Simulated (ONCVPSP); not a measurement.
# Pseudopotential generation for Br: ONCV, PBE

Aim: build the potential from the settings below, then test how well it stands in for the atom: other configurations, scattering, ghost states and the plane-wave cutoff that it needs.

Method: ONCVPSP 4.0.1.1 (patched build), PBE, scalar-relativistic.

## 1. The atom and the settings

The settings as typed:

| Quantity | Value |
| --- | --- |
| element | bromine (Br, Z = 35) |
| type | optimised norm-conserving Vanderbilt (ONCV) |
| frozen core | [Ne] 3s2 |
| valence charge | 23 |
| reference configuration | 3p6 3d10 4s2 4p5 |
| partial waves | 4s: rc 1.55 bohr, ncon 3, nbas 7, qcut 5 1/bohr, 3 projectors, debl 2.3 Ha; 3p+4p: rc 0.85 bohr, ncon 4, nbas 7, qcut 19.5 1/bohr, 2 projectors; 3d: rc 0.60 bohr, ncon 4, nbas 8, qcut 21.1 1/bohr, 2 projectors, debl 3.3 Ha |
| local potential | polynomial inside 0.40 bohr (lpopt 5, dvloc0 0 Ha) |
| core correction | Teter function fitted to the true core (icmod 2), fcfact 0.6 |

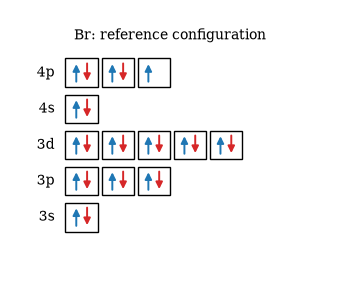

The outer shells as boxes. The arrows follow Hund's rule for the drawing; the calculation itself is spin-unpolarised.

An earlier all-electron run gives the scale for the radii.

All-electron outer shells of the reference configuration (PBE, scalar-relativistic, ld1.x):

```csv
shell,level (eV),outermost node (bohr),outermost maximum (bohr)
2p,-1528.56,–,0.13
3s,-238.08,0.23,0.48
3p,-173.49,0.21,0.48
3d,-66.72,–,0.43
4s,-20.13,0.67,1.41
4p,-7.86,0.70,1.66
```

## 2. Generating the potential

Input file Br.dat:

```
# ATOM AND REFERENCE CONFIGURATION
# atsym  z   nc   nv     iexc    psfile
  Br 35.00    4    4        4      upf
#
#   n    l    f
    1    0    2.00
    2    0    2.00
    2    1    6.00
    3    0    2.00
    3    1    6.00
    3    2   10.00
    4    0    2.00
    4    1    5.00
#
# PSEUDOPOTENTIAL AND OPTIMIZATION
# lmax
    2
#
#   l,   rc,      ep,       ncon, nbas, qcut
    0    1.55    0.00    3    7    5.00
    1    0.85    0.00    4    7   19.50
    2    0.60    0.00    4    8   21.10
#
# LOCAL POTENTIAL
# lloc, lpopt,  rc(5),   dvloc0
    4    5    0.40    0.00
#
# VANDERBILT-KLEINMAN-BYLANDER PROJECTORs
# l, nproj, debl
    0    3    2.30
    1    2    2.30
    2    2    3.30
#
# MODEL CORE CHARGE
# icmod, fcfact, rcfact
    2    0.60    0.75
#
# LOG DERIVATIVE ANALYSIS
# epsh1, epsh2, depsh
   -8.00    5.00    0.04
#
# OUTPUT GRID
# rlmax, drl
    6.00    0.01
#
# TEST CONFIGURATIONS
# ncnf
    4
# nvcnf
#   n    l    f
    4
    3    1    6.00
    3    2   10.00
    4    0    2.00
    4    1    4.00
#
    4
    3    1    6.00
    3    2   10.00
    4    0    2.00
    4    1    3.00
#
    4
    3    1    6.00
    3    2   10.00
    4    0    2.00
    4    1    2.00
#
    4
    3    1    6.00
    3    2   10.00
    4    0    2.00
    4    1    4.50
#
```

The run is started by

```
$ oncvpsp.x < Br.dat > Br.out
```

The output, Br.out (without the consistency checks and plot data):

```text
ONCVPSP  (Optimized Norm-Conservinng Vanderbilt PSeudopotential)
scalar-relativistic version 4.0.1.1, modified

#   n    l    f        energy (Ha)
    1    0    2.00    -4.8943222E+02
    2    0    2.00    -6.3690277E+01
    2    1    6.00    -5.6173473E+01
    3    0    2.00    -8.7490983E+00
    3    1    6.00    -6.3757134E+00
    3    2   10.00    -2.4518416E+00
    4    0    2.00    -7.3992800E-01
    4    1    5.00    -2.8883916E-01

Reference configufation results
  iterations    24
  all-electron total energy (Ha)   -2.60641272D+03

Begin loop to  construct optimized pseudo wave functions
and semi-local pseudopoentials for all angular momenta

   Wellstate for l =  0  n =  6
     eigenvalue =   1.5601
     asymptotic potential =   2.0601
     half-point radius =  4.1132

   Wellstate for l =  0  n =  6
     eigenvalue =   3.8601
     asymptotic potential =   4.3601
     half-point radius =  2.7377

Calculating optimized projector #   1

 for l=   0

    Fraction of norm inside rc  0.471076
    Optimizing pswf for qcut=   5.00 a_B^-1,  ecut=  12.51 Ha
    Residual kinetic energy error=  4.89D-04 Ha

    Energy error per electron        Cutoff
         Ha          eV             Ha
         0.01000     0.27211        8.41
         0.00100     0.02721       11.57
         0.00010     0.00272       35.88
         0.00001     0.00027       78.62

Calculating optimized projector #   2

 for l=   0

    Fraction of norm inside rc  0.080844
    Optimizing pswf for qcut=   5.00 a_B^-1,  ecut=  12.51 Ha
    Residual kinetic energy error=  7.48D-04 Ha

    Energy error per electron        Cutoff
         Ha          eV             Ha
         0.01000     0.27211        8.78
         0.00100     0.02721       12.11
         0.00010     0.00272       22.83
         0.00001     0.00027       56.36

Calculating optimized projector #   3

 for l=   0

    Fraction of norm inside rc  0.094422
    Optimizing pswf for qcut=   5.00 a_B^-1,  ecut=  12.51 Ha
    Residual kinetic energy error=  5.43D-03 Ha

    Energy error per electron        Cutoff
         Ha          eV             Ha
         0.01000     0.27211       11.81
         0.00100     0.02721       20.35
         0.00010     0.00272       85.77
         0.00001     0.00027      109.24

Calculating optimized projector #   1

 for l=   1

    Fraction of norm inside rc  0.893970
    Optimizing pswf for qcut=  19.49 a_B^-1,  ecut= 189.91 Ha
    Residual kinetic energy error=  1.04D-07 Ha

    Energy error per electron        Cutoff
         Ha          eV             Ha
         0.01000     0.27211       63.38
         0.00100     0.02721       78.90
         0.00010     0.00272       91.88
         0.00001     0.00027      103.57

Calculating optimized projector #   2

 for l=   1

    Fraction of norm inside rc  0.035192
    Optimizing pswf for qcut=  19.49 a_B^-1,  ecut= 189.91 Ha
    Residual kinetic energy error=  5.05D-09 Ha

    Energy error per electron        Cutoff
         Ha          eV             Ha
         0.01000     0.27211       47.34
         0.00100     0.02721       63.98
         0.00010     0.00272       78.05
         0.00001     0.00027       93.93

   Wellstate for l =  2  n =  4
     eigenvalue =   0.8482
     asymptotic potential =   1.3482
     half-point radius =  2.4509

Calculating optimized projector #   1

 for l=   2

    Fraction of norm inside rc  0.596181
    Optimizing pswf for qcut=  21.10 a_B^-1,  ecut= 222.54 Ha
    Residual kinetic energy error=  8.12D-04 Ha

    Energy error per electron        Cutoff
         Ha          eV             Ha
         0.01000     0.27211      186.83
         0.00100     0.02721      219.20
         0.00010     0.00272      604.75
         0.00001     0.00027      741.25

Calculating optimized projector #   2

 for l=   2

    Fraction of norm inside rc  0.043744
    Optimizing pswf for qcut=  21.10 a_B^-1,  ecut= 222.54 Ha
    Residual kinetic energy error=  1.26D-04 Ha

    Energy error per electron        Cutoff
         Ha          eV             Ha
         0.01000     0.27211      156.80
         0.00100     0.02721      194.67
         0.00010     0.00272      226.19
         0.00001     0.00027      427.10

Construct Vanderbilt / Kleinmman-Bylander projectors

B matrix Hermiticity error, ll=   0
   1   2   -1.7046E-04
   1   3   -4.2583E-04
   2   3   -1.3078E-04

  Orthonormal projector coefficients  3.0782E+01  5.1930E+00  8.3494E-01

B matrix Hermiticity error, ll=   1
   1   2    1.2108E-03

  Orthonormal projector coefficients  3.3556E+01  3.8171E+00

B matrix Hermiticity error, ll=   2
   1   2    6.9133E-04

  Orthonormal projector coefficients -2.3674E+01 -9.1183E+00

Model core correction analysis
  based on d2Exc/dn_idn_j

d2excae - all-electron derivatives

   -4.732614D-02   -4.007388D-02   -4.218683D-03   -2.388674D-03
   -4.007405D-02   -4.098643D-02   -5.833208D-03   -3.229750D-03
   -4.218567D-03   -5.833024D-03   -3.015719D-02   -2.413410D-02
   -2.388663D-03   -3.229719D-03   -2.413425D-02   -2.359309D-02

d2excps - pseudofunction derivatives with no core correction

   -5.182478D-02   -4.885362D-02   -3.765945D-03   -2.596871D-03
   -4.885372D-02   -4.821414D-02   -5.530925D-03   -3.732945D-03
   -3.765840D-03   -5.530749D-03   -3.002814D-02   -2.394435D-02
   -2.596863D-03   -3.732932D-03   -2.394457D-02   -2.363564D-02

rms 2nd derivative error    3.774258E-03

amplitude prefactor, scale prefactor
    7.0828    1.2980

d2excps - pseudofunction derivatives with core correction

   -5.023097D-02   -4.687338D-02   -3.764243D-03   -2.437786D-03
   -4.687353D-02   -4.573301D-02   -5.526243D-03   -3.548402D-03
   -3.764139D-03   -5.526068D-03   -3.002818D-02   -2.394383D-02
   -2.437778D-03   -3.548384D-03   -2.394406D-02   -2.362119D-02

rms 2nd derivative error    2.787622E-03

Pseudoatom total energy -336.277067

Diagnostic tests using Vanderbilt-Kleinman-Bylander pseudopotentials
  1 or more projectors used as specified by nproj input data

   l    rcore       rmatch      e in        delta e   norm test  slope test

   0   1.5573513   1.6046358  -0.7399280   0.0000404   1.0000652   1.0002899
   0   1.5573513   1.6046358   1.5600720   0.0000286   1.0002983   1.0002983
   0   1.5573513   1.6046358   3.8600720   0.0001394   1.0002895   1.0002895

   1   0.8511195   0.8769613  -6.3757134   0.0000066   1.0003373   1.0003733
   1   0.8511195   0.8769613  -0.2888392   0.0000509   1.0002000   1.0001622

   2   0.6015997   0.6198656  -2.4518416  -0.0000871   1.0003448   1.0003403
   2   0.6015997   0.6198656   0.8481584  -0.0002225   1.0007662   1.0007662

 Testing for bound ghosts
   n   l    E NL Schr. Eq   E Basis Diag.   E Cutoff

       0                      -29.429993    107.66  WARNING - GHOST(-)
   1   0       -0.739888       -0.737698    107.66

   2   1       -6.375707       -6.375670    308.59
   3   1       -0.288788        0.153640    308.59

   3   2       -2.451929       -2.423362    950.70

 Testing for highly-localized positive-energy ghosts
       l    <radius>/rc     E Basis Diag.   E Cutoff

       0        0.749038       10.259278    107.66  WARNING - GHOST(+)

Test configuration 0

   n   l     f        eae           eps        diff
   1   0  2.0000 -489.43222259
   2   0  2.0000  -63.69027665
   2   1  6.0000  -56.17347329
   3   0  2.0000   -8.74909825
   3   1  6.0000   -6.37571341   -6.37570680    6.61D-06
   3   2 10.0000   -2.45184156   -2.45192864   -8.71D-05
   4   0  2.0000   -0.73992800   -0.73988759    4.04D-05
   4   1  5.0000   -0.28883916   -0.28878826    5.09D-05

    Total energies and differences
      AE_ref= -2.60641272D+03  AE_tst= -2.60641272D+03  dif=  0.00D+00
      PS_ref= -3.36277067D+02  PS_tst= -3.36277067D+02  dif=  5.12D-13
      PSP excitation error= -5.12D-13

Test configuration 1

   n   l     f        eae           eps        diff
   1   0  2.0000 -489.85009186
   2   0  2.0000  -64.10483209
   2   1  6.0000  -56.58846601
   3   0  2.0000   -9.16127904
   3   1  6.0000   -6.78781641   -6.78862281   -8.06D-04
   3   2 10.0000   -2.86339271   -2.86441635   -1.02D-03
   4   0  2.0000   -1.11700682   -1.11684108    1.66D-04
   4   1  4.0000   -0.64203818   -0.64198408    5.41D-05

    Total energies and differences
      AE_ref= -2.60641272D+03  AE_tst= -2.60595137D+03  dif=  4.61D-01
      PS_ref= -3.36277067D+02  PS_tst= -3.35815687D+02  dif=  4.61D-01
      PSP excitation error= -2.65D-05

Test configuration 2

   n   l     f        eae           eps        diff
   1   0  2.0000 -490.33541981
   2   0  2.0000  -64.58373501
   2   1  6.0000  -57.06818863
   3   0  2.0000   -9.63552652
   3   1  6.0000   -7.26187731   -7.26370804   -1.83D-03
   3   2 10.0000   -3.33636511   -3.33862392   -2.26D-03
   4   0  2.0000   -1.53753508   -1.53717658    3.59D-04
   4   1  3.0000   -1.03727758   -1.03723124    4.63D-05

    Total energies and differences
      AE_ref= -2.60641272D+03  AE_tst= -2.60511493D+03  dif=  1.30D+00
      PS_ref= -3.36277067D+02  PS_tst= -3.34979157D+02  dif=  1.30D+00
      PSP excitation error= -1.18D-04

Test configuration 3

   n   l     f        eae           eps        diff
   1   0  2.0000 -490.87923066
   2   0  2.0000  -65.11756358
   2   1  6.0000  -57.60327114
   3   0  2.0000  -10.16203841
   3   1  6.0000   -7.78806765   -7.79106122   -2.99D-03
   3   2 10.0000   -3.86086265   -3.86459383   -3.73D-03
   4   0  2.0000   -1.99197313   -1.99131293    6.60D-04
   4   1  2.0000   -1.46583636   -1.46578035    5.60D-05

    Total energies and differences
      AE_ref= -2.60641272D+03  AE_tst= -2.60386608D+03  dif=  2.55D+00
      PS_ref= -3.36277067D+02  PS_tst= -3.33730148D+02  dif=  2.55D+00
      PSP excitation error= -2.80D-04

Test configuration 4

   n   l     f        eae           eps        diff
   1   0  2.0000 -489.63191892
   2   0  2.0000  -63.88867311
   2   1  6.0000  -56.37204422
   3   0  2.0000   -8.94656635
   3   1  6.0000   -6.57315451   -6.57352241   -3.68D-04
   3   2 10.0000   -2.64906866   -2.64958185   -5.13D-04
   4   0  2.0000   -0.92220411   -0.92210772    9.64D-05
   4   1  4.5000   -0.45943829   -0.45938352    5.48D-05

    Total energies and differences
      AE_ref= -2.60641272D+03  AE_tst= -2.60622623D+03  dif=  1.86D-01
      PS_ref= -3.36277067D+02  PS_tst= -3.36090566D+02  dif=  1.87D-01
      PSP excitation error= -6.34D-06
```

It took 3.2 s on 1 thread of Intel Xeon 6975P-C, shared host.

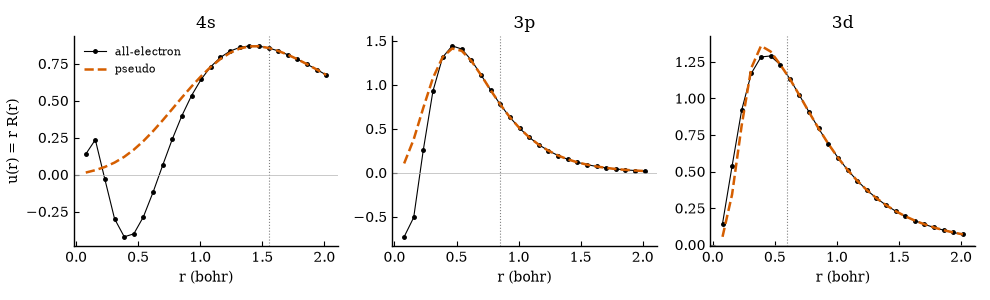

All-electron and pseudo partial waves (4s, 3p, 3d), with the matching radii dotted. The curves join 26 sampled radii, too few to resolve the innermost nodes.

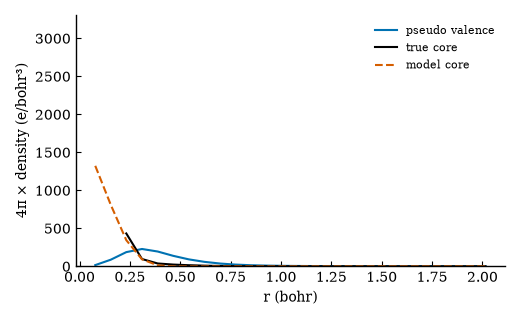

Valence density, true core and model core. The true core is left out near the nucleus, where the program caps it.

## 3. Transferability, from the output's test configurations

The tests as a table, with energies relative to 3p6 3d10 4s2 4p5.

```tsv
valence configuration	charge	ΔE all-electron (eV)	error AE − PS (meV)
3p6 3d10 4s2 4p4	+1	12.554	-0.7
3p6 3d10 4s2 4p3	+2	35.315	-3.2
3p6 3d10 4s2 4p2	+3	69.298	-7.6
3p6 3d10 4s2 4p4.5	+0.5	5.075	-0.2
```

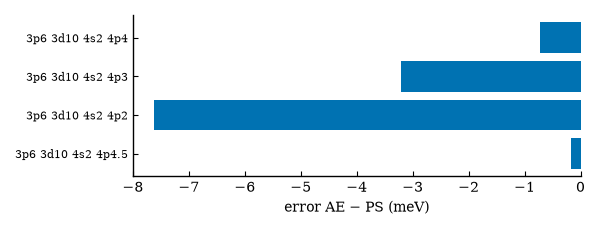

Error of the potential in each test configuration.

## 4. Scattering by logarithmic derivatives

Taken from the files of the generation run. The phase is arctan(r·R′/R) of the radial function R, unwrapped, with energies in Ha. A pole is an energy at which the radial function vanishes at the test radius. The pseudo phase is shifted by a multiple of π to meet the all-electron one at the reference energy. Levels narrower than the energy grid can be missing from the poles. The last column is the largest difference on the grid between −0.5 and +0.5 Ha.

```tsv
channel	radius (bohr)	reference (Ha)	poles AE	poles PS	window around the reference with phases within 0.05 rad (Ha)	largest difference near zero (rad)
s	1.58	-0.74	1.91	1.91	the whole range	0.000
p	0.86	-0.29	-4.20	-4.20	the whole range	0.000
d	0.61	-2.45	none	none	the whole range	0.000
```

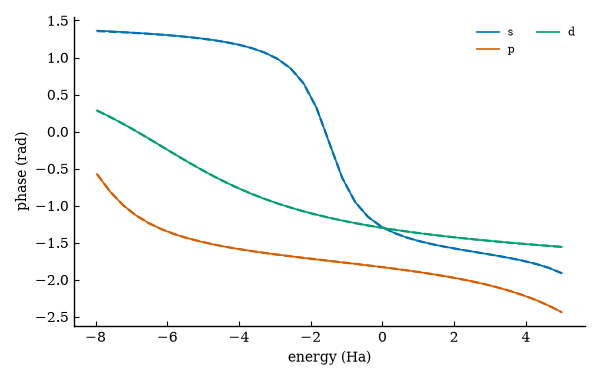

Phases by channel: all-electron solid, pseudo dashed.

## 5. Convergence and ghost test

From the same output: the cutoffs (Ha) at which the residual kinetic energy of the hardest occupied pseudo-wave falls to 1 and 0.1 mHa per electron are 219 Ha and 605 Ha.

The program's own ghost test: GHOST(-) flagged for s at -800.8 eV; GHOST(+) flagged for s at 279.2 eV.

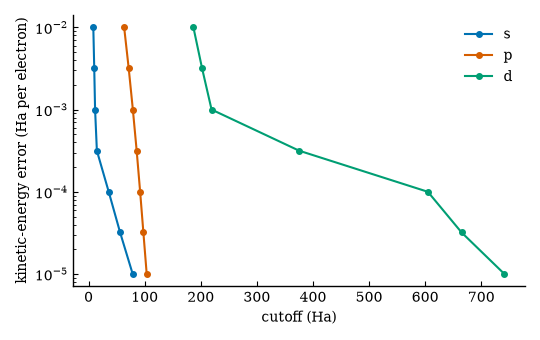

Convergence profile of the first projector's wave in each channel.

## 6. What came out

| quantity | value |
| --- | --- |
| cutoffs for 1 and 0.1 mHa per electron, occupied waves | 219 Ha and 605 Ha |
| bound ghosts | s at -800.83 eV |
| GHOST(+) flags | s at 279 eV |
| largest test error (AE − PS) | -7.6 meV, for 3p6 3d10 4s2 4p2 |
| largest phase difference near zero energy, channels read | 0.000 rad |
| rms error of d²Exc/dn², without and with the model core | 3.77 and 2.79 mHa |

What this shows: It has a bound ghost (s), a state that the atom doesn't have, and that rules the file out. By total energies transferability is good: the largest error is 7.6 meV on 69.3 eV, for 3p6 3d10 4s2 4p2. Atomic tests can pass in spite of a ghost, since they solve only for the levels asked. By its cutoff, 219 Ha for the looser tolerance, it is very hard. The tighter tolerance needs 605 Ha, and converged work needs a cutoff nearer that. At the looser tolerance the 3d wave is the slowest; 3p needs 79 Ha. Near zero energy the phases of the channels with partial waves agree within 0.001 rad. The program also flags highly localised states, GHOST(+) (s).
